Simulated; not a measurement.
## Geometry relaxation, with input and output: V (part 1 of 2)

System: V (Fd-3m, 2 atoms in the cell).
Method: DFT, PBE, PAW with the program's default frozen-core files, scalar-relativistic, no spin polarisation.

The structure was built on a prototype by a generator; it need not be a known phase. It belongs to a series of runs on one base structure; here: cell relaxed at zero pressure. Figures and captions count atoms from 1; the log counts them from 0 in places.

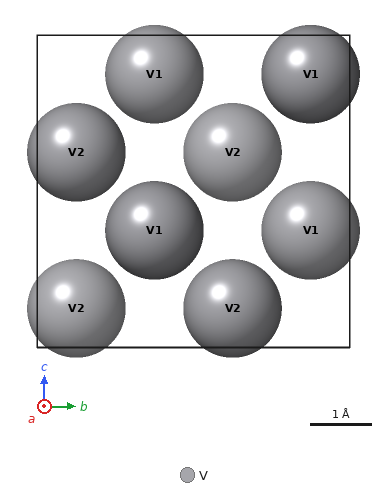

**Figure 1.** The structure as given in the input (spheres-only view of the cell 4 times as large as that of the calculation, set on its symmetry axes, along the a axis; atoms are numbered from 1 in the order of the input). An atom can appear more than once, as a periodic image.

**Input file**
```yaml
crystal:
  lattice:
    - [0.0, 2.5635698487, 2.5635698487]
    - [2.5635698487, 0.0, 2.5635698487]
    - [2.5635698487, 2.5635698487, 0.0]
  atoms:
    - { symbol: V, position: [-0.125, -0.125, -0.125] }
    - { symbol: V, position: [0.125, 0.125, 0.125] }
kpoints:
  mp_grid: { grid: [14, 14, 14] }
scf:
  occupations: { method: fermi_dirac, width: 0.08 }
hamiltonian:
  xc: pbe
  pseudopotentials: { kind: paw }
output:
  forces: true
  stress: true
relax:
  f_tol: 0.005
  max_steps: 40
  cell: {}
```

Run on 1 thread of Arm Neoverse V1, 112 GiB of memory available, shared host.

Launch command:
```bash
dft run input.yaml --threads 1 --pin off --max-ram 2048MiB --backend cpu --events-out ev --progress --plain --runs-dir out
```

**The program's output**
```
Engine: dft, aarch64-unknown-linux-gnu
Pseudopotentials: kind: paw
Pseudopotential: V, paw, valence charge 13, recommended cutoff 420 eV (normal), V.paw
Functional definition: PBE
  parameter kappa = 0.804
  parameter beta = 0.06672455060314922
  exchange = pbe_x(kappa = kappa, mu = beta*pi^2/3)
  correlation = pbe_c(beta = beta)
Crystal: 2 atoms, lattice volume = 33.695 Å³
Basis set: ecut = 420 eV, 645 PW (Γ), exchange–correlation on 50×50×50 points (8 copies of the dense FFT grid, shifted against one another)
Bands: 17, of which v1, the nominal top of the filled ones, is band 13 counted from 1 (12 counted from 0)
Symmetry: 48 space group operations
Space group: Fd-3m (ITA 227), of the structure as read, at distance tolerance 3.2e-5 Å
k-points: 104 of 2744
Non-local potential: V, projectors of the file, l = 0: 3, l = 1: 2, l = 2: 3, l = 3: 1
PAW form: soft (Blöchl's): semilocal exchange-correlation on the pseudo side does not see the compensation charge
PAW one-centre angular grid: V, 590 points (default); XC on 64 Gauss nodes
Initial density: superposition of atomic densities (neutral atoms: chi_scale 0, normalization atom), corrected by the library's trained network
Initial wavefunctions: pseudopotential atomic-orbital guess
Functional: x = pbe(κ = 0.804, μ = 0.2195149727645171), c = pbe(β = 0.06672455060314922)
SCF iter   1: F=—  HF=-5819.995886 eV  |F-HF|=—  |Δ(HF+E_count)|=         —  Δρ=1.09e-2  dr2=2.46e-2  ethr=1.77e-3  ⟨swp⟩=3.2  Hψ=7055  notcnv=0
preconditioner: auto → Kerker (q_TF=auto, 2.613 Å⁻¹)  [metal: Δε(μ)=0.007 eV  Ē_g=2.785 eV  σ=0.080 eV  W_gap=0.02  n_scr=14 (ndim 8)  ℏωp=20.2 eV  f_vac=0.000  D(μ)=4.21/eV (n_scr^D=58)]
SCF iter   2: F=—  HF=-5819.994514 eV  |F-HF|=—  |Δ(HF+E_count)|=   1.37e-3  Δρ=6.45e-3  dr2=9.71e-3  ethr=9.46e-5  ⟨swp⟩=1.0  Hψ=2600  notcnv=0
SCF iter   3: F=—  HF=-5819.994678 eV  |F-HF|=—  |Δ(HF+E_count)|=   1.64e-4  Δρ=1.08e-3  dr2=5.55e-4  ethr=3.74e-5  ⟨swp⟩=1.7  Hψ=1911  notcnv=0
SCF iter   4: F=—  HF=-5819.994630 eV  |F-HF|=—  |Δ(HF+E_count)|=   4.83e-5  Δρ=3.36e-4  dr2=3.61e-5  ethr=2.14e-6  ⟨swp⟩=1.9  Hψ=2022  notcnv=0
SCF iter   5: F=—  HF=-5819.994629 eV  |F-HF|=—  |Δ(HF+E_count)|=   1.02e-6  Δρ=1.00e-4  dr2=2.40e-6  ethr=1.39e-7  ⟨swp⟩=2.1  Hψ=2953  notcnv=0
SCF iter   6: F=—  HF=-5819.994630 eV  |F-HF|=—  |Δ(HF+E_count)|=   9.06e-7  Δρ=2.46e-5  dr2=1.39e-7  ethr=9.24e-9  ⟨swp⟩=2.0  Hψ=2387  notcnv=0
SCF iter   7: F=-5819.994630 eV  HF=-5819.994630 eV  |F-HF|=1.52e-9  |Δ(HF+E_count)|=   1.55e-8  Δρ=4.29e-6  dr2=3.51e-9  ethr=3.85e-10  ⟨swp⟩=3.1  Hψ=5023  notcnv=0
SCF 1 converged in 7 iterations: F = -5819.994630 eV  dr2 = 3.51e-9
  greatest PAW one-centre occupation: 0.999 electrons in one spin orbital (limit 2), on the V atom at site 1 (counted from 0), in its partial waves of l = 0
relax step   1: F+E_penalty+E_count = -5819.99462970 eV  Δ(F+E_penalty+E_count) = +0.000e0 eV  max|allowed force component| = 1.850e-17 eV/Å  Δτ_max = 0.0000 Å  P = +8.009 GPa  Ω = 33.695 Å³  (7 SCF iters, dr2 threshold 1.00e-7 eV, accepted)
Crystal: 2 atoms, lattice volume = 35.129 Å³
Basis set: ecut = 420 eV, 701 PW (Γ), exchange–correlation on 50×50×50 points (8 copies of the dense FFT grid, shifted against one another)
Initial density: handed on by an earlier stage of this run
Initial wavefunctions: those handed on with the density
iter 1 solved again at ethr=2.68e-5 eV; its pass at ethr=3.10e-3 eV (dr2=6.97e-3 eV) is discarded
SCF iter   1: F=—  HF=-5820.050354 eV  |F-HF|=—  |Δ(HF+E_count)|=         —  Δρ=3.64e-3  dr2=6.56e-3  ethr=2.68e-5  ⟨swp⟩=1.0  Hψ=11069  notcnv=0
preconditioner: auto → Kerker (q_TF=auto, 2.595 Å⁻¹)  [metal: Δε(μ)=0.018 eV  Ē_g=2.650 eV  σ=0.080 eV  W_gap=0.06  n_scr=14 (ndim 8)  ℏωp=19.8 eV  f_vac=0.000  D(μ)=4.53/eV (n_scr^D=58)]
SCF iter   2: F=—  HF=-5820.049624 eV  |F-HF|=—  |Δ(HF+E_count)|=   7.30e-4  Δρ=1.87e-3  dr2=2.16e-3  ethr=2.52e-5  ⟨swp⟩=1.0  Hψ=1790  notcnv=0
SCF iter   3: F=—  HF=-5820.049144 eV  |F-HF|=—  |Δ(HF+E_count)|=   4.80e-4  Δρ=4.96e-4  dr2=1.72e-4  ethr=8.31e-6  ⟨swp⟩=2.0  Hψ=2076  notcnv=0
SCF iter   4: F=—  HF=-5820.049124 eV  |F-HF|=—  |Δ(HF+E_count)|=   2.02e-5  Δρ=2.09e-4  dr2=1.09e-5  ethr=6.60e-7  ⟨swp⟩=2.0  Hψ=2283  notcnv=0
SCF iter   5: F=—  HF=-5820.049126 eV  |F-HF|=—  |Δ(HF+E_count)|=   1.96e-6  Δρ=3.82e-5  dr2=6.19e-7  ethr=4.17e-8  ⟨swp⟩=2.1  Hψ=2345  notcnv=0
SCF iter   6: F=-5820.049126 eV  HF=-5820.049126 eV  |F-HF|=1.68e-8  |Δ(HF+E_count)|=   2.25e-7  Δρ=8.49e-6  dr2=1.55e-8  ethr=7.69e-10  ⟨swp⟩=4.0  Hψ=5501  notcnv=0
SCF 2 converged in 6 iterations: F = -5820.049126 eV  dr2 = 1.55e-8
relax step   2: F+E_penalty+E_count = -5820.04912597 eV  Δ(F+E_penalty+E_count) = -5.450e-2 eV  max|allowed force component| = 5.921e-16 eV/Å  Δτ_max = 0.0000 Å  P = +4.394 GPa  Ω = 35.129 Å³  energy of the carried Pulay correction = -4.657e-4 eV  (6 SCF iters, dr2 threshold 2.00e-7 eV, accepted)
Crystal: 2 atoms, lattice volume = 37.044 Å³
Basis set: ecut = 420 eV, 725 PW (Γ), exchange–correlation on 50×50×50 points (8 copies of the dense FFT grid, shifted against one another)
iter 1 solved again at ethr=3.86e-5 eV; its pass at ethr=3.10e-3 eV (dr2=1.00e-2 eV) is discarded
SCF iter   1: F=—  HF=-5820.078806 eV  |F-HF|=—  |Δ(HF+E_count)|=         —  Δρ=4.27e-3  dr2=9.85e-3  ethr=3.86e-5  ⟨swp⟩=1.0  Hψ=11082  notcnv=0
preconditioner: auto → Kerker (q_TF=auto, 2.572 Å⁻¹)  [metal: Δε(μ)=0.010 eV  Ē_g=2.498 eV  σ=0.080 eV  W_gap=0.03  n_scr=14 (ndim 8)  ℏωp=19.3 eV  f_vac=0.000  D(μ)=5.05/eV (n_scr^D=64)]
SCF iter   2: F=—  HF=-5820.077716 eV  |F-HF|=—  |Δ(HF+E_count)|=   1.09e-3  Δρ=2.20e-3  dr2=3.26e-3  ethr=3.79e-5  ⟨swp⟩=1.0  Hψ=1773  notcnv=0
SCF iter   3: F=—  HF=-5820.077017 eV  |F-HF|=—  |Δ(HF+E_count)|=   6.99e-4  Δρ=5.95e-4  dr2=2.68e-4  ethr=1.25e-5  ⟨swp⟩=1.9  Hψ=2012  notcnv=0
SCF iter   4: F=—  HF=-5820.076981 eV  |F-HF|=—  |Δ(HF+E_count)|=   3.66e-5  Δρ=2.54e-4  dr2=1.73e-5  ethr=1.03e-6  ⟨swp⟩=2.0  Hψ=2281  notcnv=0
SCF iter   5: F=—  HF=-5820.076989 eV  |F-HF|=—  |Δ(HF+E_count)|=   8.26e-6  Δρ=4.67e-5  dr2=9.71e-7  ethr=6.66e-8  ⟨swp⟩=2.1  Hψ=2374  notcnv=0
SCF iter   6: F=-5820.076989 eV  HF=-5820.076989 eV  |F-HF|=3.06e-8  |Δ(HF+E_count)|=   3.90e-7  Δρ=1.06e-5  dr2=2.63e-8  ethr=7.69e-10  ⟨swp⟩=4.0  Hψ=5614  notcnv=0
SCF 3 converged in 6 iterations: F = -5820.076989 eV  dr2 = 2.63e-8
relax step   3: F+E_penalty+E_count = -5820.07698922 eV  Δ(F+E_penalty+E_count) = -2.786e-2 eV  max|allowed force component| = 2.220e-16 eV/Å  Δτ_max = 0.0000 Å  P = +0.521 GPa  Ω = 37.044 Å³  energy of the carried Pulay correction = -1.058e-3 eV  (6 SCF iters, dr2 threshold 2.00e-7 eV, accepted)
Crystal: 2 atoms, lattice volume = 37.317 Å³
iter 1 solved again at ethr=7.44e-7 eV; its pass at ethr=3.10e-3 eV (dr2=1.94e-4 eV) is discarded
SCF iter   1: F=—  HF=-5820.077412 eV  |F-HF|=—  |Δ(HF+E_count)|=         —  Δρ=5.50e-4  dr2=1.66e-4  ethr=7.44e-7  ⟨swp⟩=2.1  Hψ=10695  notcnv=0
preconditioner: auto → Kerker (q_TF=auto, 2.569 Å⁻¹)  [metal: Δε(μ)=0.020 eV  Ē_g=2.469 eV  σ=0.080 eV  W_gap=0.06  n_scr=14 (ndim 8)  ℏωp=19.2 eV  f_vac=0.000  D(μ)=5.08/eV (n_scr^D=64)]
SCF iter   2: F=—  HF=-5820.077394 eV  |F-HF|=—  |Δ(HF+E_count)|=   1.79e-5  Δρ=2.82e-4  dr2=5.48e-5  ethr=6.37e-7  ⟨swp⟩=1.1  Hψ=1831  notcnv=0
SCF iter   3: F=—  HF=-5820.077383 eV  |F-HF|=—  |Δ(HF+E_count)|=   1.15e-5  Δρ=8.10e-5  dr2=5.00e-6  ethr=2.11e-7  ⟨swp⟩=2.0  Hψ=1999  notcnv=0
SCF iter   4: F=—  HF=-5820.077382 eV  |F-HF|=—  |Δ(HF+E_count)|=   6.49e-7  Δρ=3.38e-5  dr2=3.07e-7  ethr=1.92e-8  ⟨swp⟩=2.0  Hψ=2281  notcnv=0
iter 5 did not close the SCF: its close was put off for the readings that it lacked (scf_convergence_deferred on its scf_iter line)
SCF iter   5: F=-5820.077382 eV  HF=-5820.077382 eV  |F-HF|=5.40e-9  |Δ(HF+E_count)|=   6.61e-8  Δρ=5.80e-6  dr2=1.52e-8  ethr=1.18e-9  ⟨swp⟩=2.0  Hψ=2333  notcnv=0
SCF iter   6: F=-5820.077382 eV  HF=-5820.077382 eV  |F-HF|=5.31e-10  |Δ(HF+E_count)|=   7.42e-9  Δρ=1.39e-6  dr2=4.55e-10  ethr=5.86e-11  ⟨swp⟩=1.6  Hψ=4857  notcnv=0
SCF 4 converged in 6 iterations: F = -5820.077382 eV  dr2 = 4.55e-10
relax step   4: F+E_penalty+E_count = -5820.07738226 eV  Δ(F+E_penalty+E_count) = -3.930e-4 eV  max|allowed force component| = 3.516e-16 eV/Å  Δτ_max = 0.0000 Å  P = +0.037 GPa  Ω = 37.317 Å³  energy of the carried Pulay correction = -1.140e-3 eV  (6 SCF iters, dr2 threshold 2.00e-7 eV, accepted)
Basis set: ecut = 420 eV, 725 PW (Γ), exchange–correlation on 54×54×54 points (8 copies of the dense FFT grid, shifted against one another)
Initial wavefunctions: pseudopotential atomic-orbital guess (no wavefunctions were taken with the density)
iter 1 solved again at ethr=5.42e-8 eV; its pass at ethr=3.10e-3 eV (dr2=1.41e-5 eV) is discarded
SCF iter   1: F=—  HF=-5820.078413 eV  |F-HF|=—  |Δ(HF+E_count)|=         —  Δρ=3.81e-4  dr2=1.80e-6  ethr=5.42e-8  ⟨swp⟩=3.0  Hψ=11732  notcnv=0
preconditioner: auto → Kerker (q_TF=auto, 2.569 Å⁻¹)  [metal: Δε(μ)=0.021 eV  Ē_g=2.468 eV  σ=0.080 eV  W_gap=0.06  n_scr=14 (ndim 8)  ℏωp=19.2 eV  f_vac=0.000  D(μ)=5.07/eV (n_scr^D=64)]
SCF iter   2: F=—  HF=-5820.078582 eV  |F-HF|=—  |Δ(HF+E_count)|=   1.68e-4  Δρ=1.94e-4  dr2=4.72e-7  ethr=6.92e-9  ⟨swp⟩=1.0  Hψ=1768  notcnv=0
SCF iter   3: F=—  HF=-5820.078642 eV  |F-HF|=—  |Δ(HF+E_count)|=   6.01e-5  Δρ=2.21e-6  dr2=6.91e-10  ethr=1.82e-9  ⟨swp⟩=1.0  Hψ=1768  notcnv=0
SCF iter   4: F=—  HF=-5820.078642 eV  |F-HF|=—  |Δ(HF+E_count)|=  5.38e-10  Δρ=7.33e-7  dr2=9.22e-11  ethr=2.66e-12  ⟨swp⟩=2.0  Hψ=3140  notcnv=0
iter 5 did not close the SCF: its close was put off for the readings that it lacked (scf_convergence_deferred on its scf_iter line)
SCF iter   5: F=-5820.078642 eV  HF=-5820.078642 eV  |F-HF|=1.82e-12  |Δ(HF+E_count)|=  3.37e-10  Δρ=1.57e-7  dr2=1.03e-11  ethr=1.00e-12  ⟨swp⟩=1.0  Hψ=1768  notcnv=0
SCF iter   6: F=-5820.078642 eV  HF=-5820.078642 eV  |F-HF|=0.00e0  |Δ(HF+E_count)|=    0.00e0  Δρ=4.54e-8  dr2=9.09e-13  ethr=1.00e-12  ⟨swp⟩=3.0  Hψ=6570  notcnv=0
SCF 5 converged in 6 iterations: F = -5820.078642 eV  dr2 = 9.09e-13
relax step   5: F+E_penalty+E_count = -5820.07864170 eV  Δ(F+E_penalty+E_count) = -1.259e-3 eV  max|allowed force component| = 4.626e-16 eV/Å  Δτ_max = 0.0000 Å  P = +0.074 GPa  Ω = 37.317 Å³  stress off target by 7.38e-2 GPa  SCF on the basis re-selected at this cell (its energy is not comparable with the rows above)  (6 SCF iters)
basis re-selected at this cell: Δ(F+E_penalty+E_count) = -1.259e-3 eV, ΔP = +0.036 GPa vs the last step (what re-selecting the basis moved, of the pressure what is left beyond the Pulay correction that the steps carried, after the strain that the cell walked since its last selection, with what the two solves' SCF thresholds leave and, on support functions, any second-order correction that the steps lacked; it is no measure of the basis error at this ecutwfc). The dense FFT grid was sized anew with the basis: this SCF ran on 27×27×27 points, the steps before it on 25×25×25, so part of this shift can come from that change (see relax.cell in the input reference). This SCF's stress stands 7.38e-2 GPa from its target on what of the cell is left free (relax.cell.stress_tol is 5.00e-2 GPa) and its largest allowed force component is 4.63e-16 eV/Å (relax.f_tol is 5.00e-3 eV/Å): not within both, so this SCF does not close the relaxation
Crystal: 2 atoms, lattice volume = 37.359 Å³
iter 1 solved again at ethr=1.70e-8 eV; its pass at ethr=3.10e-3 eV (dr2=4.42e-6 eV) is discarded
```

Run time: the run behind this (2 atoms in its input) took 22 s (wall time) on one thread of Arm Neoverse V1. The machine was shared with other jobs. The program was a development build.
